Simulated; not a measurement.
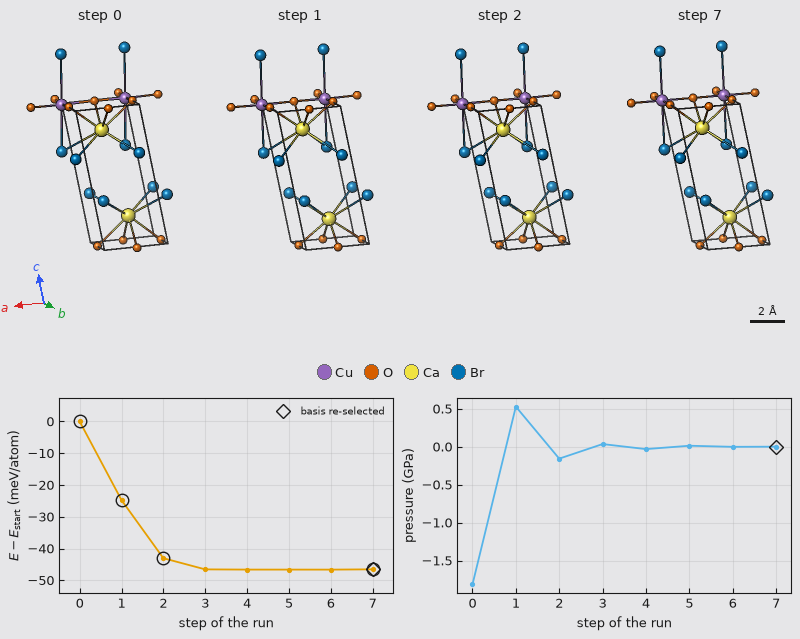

Frames of a relaxation of crystalline Ca2CuBr2O2 (a generated structure, set up in P1), marked on the history of the run. The picture is a ball-and-stick view of the cell of the calculation, seen from a free direction.

The start is a distorted structure.

The calculation used DFT, PAW plane waves, r2SCAN. Set-up: plane-wave cutoff 500 eV; k-point mesh 5 × 5 × 2; occupations fermi dirac; smearing width 0.1 eV; mesh shifted by (0, 0, 0.5); collinear spin; cell and atoms relaxed; at most 40 steps.

**What happens along the run?**

After 6 accepted moves (7 points after the start) the energy has fallen by 46.5 meV per atom. The largest force component goes from 1.2 to 0.00049 eV/Å. The pressure goes from −1.81 to 0.00 GPa. The SCF was repeated once at an unchanged geometry on a basis and grid sized afresh for the cell, which shifted the energy by 0.1 meV per atom at most. A Ca atom moves most relative to the cell: 0.14 Å along −c. By element the largest moves are Ca 0.14 Å, Cu 0.09 Å, Br 0.09 Å, O 0.08 Å. Cell: a 3.979 → 3.846 Å (−3.3 %), b 3.816 → 3.846 Å (+0.8 %), c 9.352 → 9.381 Å (+0.3 %), α 75.9° → 78.2°, β 78.9° → 78.2°, γ 87.0° → 90.0°. Volume −1.7 %. Near-neighbour distances that change, for instance: Br–Ca 2.875 → 3.075 Å, Ca–Ca 3.277 → 3.106 Å, Br–Ca 2.918 → 3.075 Å, Ca–O 2.623 → 2.472 Å. Among the angles between lasting bonds that change: Ca–O–Ca 95.3° → 102.2°, O–Cu–Br 96.4° → 90.0°, O–Cu–O 173.7° → 180.0°. The space group (tolerance 0.01 Å) goes from P1 (No. 1) to I4/mmm (No. 139). From step 0 to 1: a Ca atom moves most (0.20 Å), volume −2.2 %, energy −24.8 meV per atom. From step 1 to 2: a Ca atom moves most (0.09 Å), volume −0.4 %, energy −18.3 meV per atom. From step 2 to 7: Cu and Br atoms move most (0.05 Å), volume +1.0 %, energy −3.5 meV per atom.

Cost: the run behind this (7 atoms in its input) took 4 min on 2 threads of Arm Neoverse V1, with a peak memory of 0.76 GiB. The command was `dft run input.yaml --threads 2 --pin off --max-ram 4096MiB --backend cpu --events-out ev --progress --plain --runs-dir out`. The host was shared with other jobs. The program was a development build.
